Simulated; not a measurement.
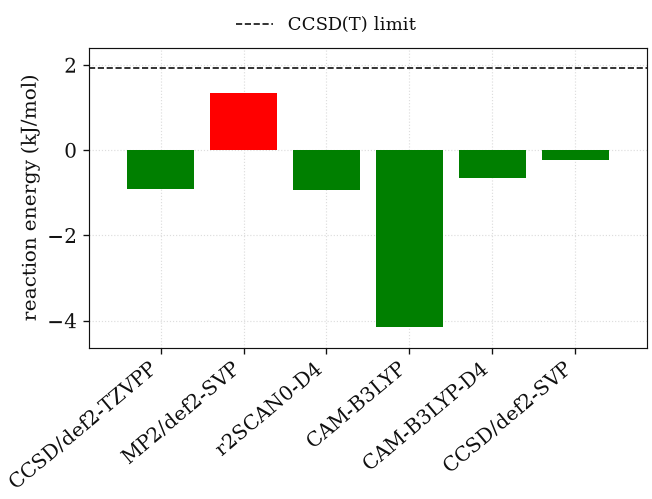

Electronic reaction energy of CH₅ClSSn (C[S][SnH2][Cl]) + H₂S (S) → SnH₃SCl ([SH][SnH2][Cl]) + CH₄S (CS) (SMILES in brackets) at several levels (functionals in def2-TZVPP unless a basis is named), isolated molecules at PBE0-D4 triple-zeta geometries, minima by their frequencies, no zero-point or thermal terms. The line is frozen-core CCSD(T) at the basis limit (MP2 extrapolated from triple and quadruple zeta, plus CCSD(T) less MP2 in a smaller set). No dispersion term is added to CAM-B3LYP. The distance of CCSD/def2-TZVPP, MP2/def2-SVP and CCSD/def2-SVP to the limit includes basis error. Core potentials past Kr.

### What do zero-point energy and temperature add?

Zero-point change 2.8 kJ/mol; at 298.15 K and 1 bar the CCSD(T) limit plus thermal terms gives an enthalpy of reaction of 2.6 and a free energy of −0.3 kJ/mol (harmonic PBE0-D4 modes, ideal gas).

### Give the values.

| level | kJ/mol | less CCSD(T) limit |
| --- | --- | --- |
| CCSD/def2-TZVPP | −0.9 | −2.8 |
| MP2/def2-SVP | 1.4 | −0.6 |
| r2SCAN0-D4 | −0.9 | −2.9 |
| CAM-B3LYP | −4.2 | −6.1 |
| CAM-B3LYP-D4 | −0.6 | −2.6 |
| CCSD/def2-SVP | −0.2 | −2.1 |
| CCSD(T) limit | 1.9 | 0.0 |

Note: outer-core shells are correlated without core-valence functions, which makes the correlated values less sure; spin-orbit coupling is left out, and with Sn it can shift these values; one conformer of each flexible molecule.
